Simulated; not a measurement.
# States layer by layer in WSi₂P₄ bilayer

The density of states of WSi₂P₄ bilayer, projected onto the atoms of each layer (r²SCAN-D4, 18 × 18 k-points in the plane). Symbols along the top name the layers, the dashed line is the valence edge. The brightest or darkest 1 % of values share one colour.

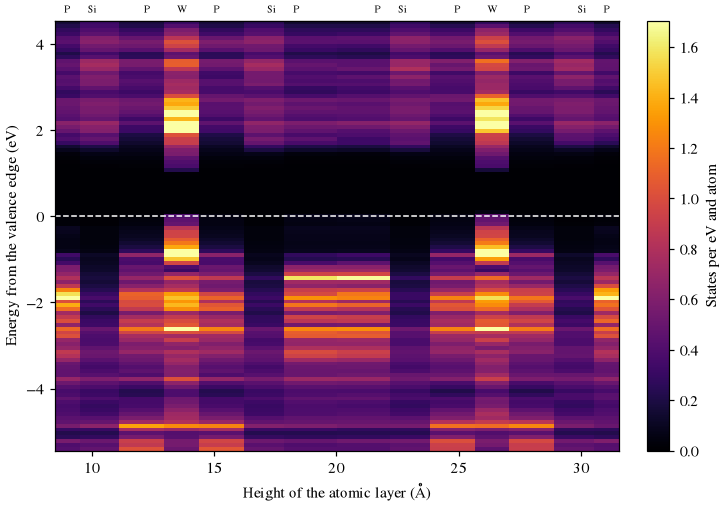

On this mesh of k-points the gap is 0.91 eV, and no layer has states in it. In the top 1 eV of the valence band the W layers at 13.7 and 26.4 Å have the most states per atom (1.14 per eV), in the lowest 1 eV of the conduction band the W layers at 13.7 and 26.4 Å (0.52). Only some of the empty bands were computed, so the map stops below the last of them and may lack states near its top. Spin–orbit coupling is left out. Whether such a sheet can be made isn't tested here.

Cost of the run (SCF, bands and DOS, r2SCAN-D4, Si2P4W, 14 atoms, k-mesh 18×18×1, cutoff 500 eV): 2.2 min of wall time on 4 threads of Arm Neoverse V2, shared host.
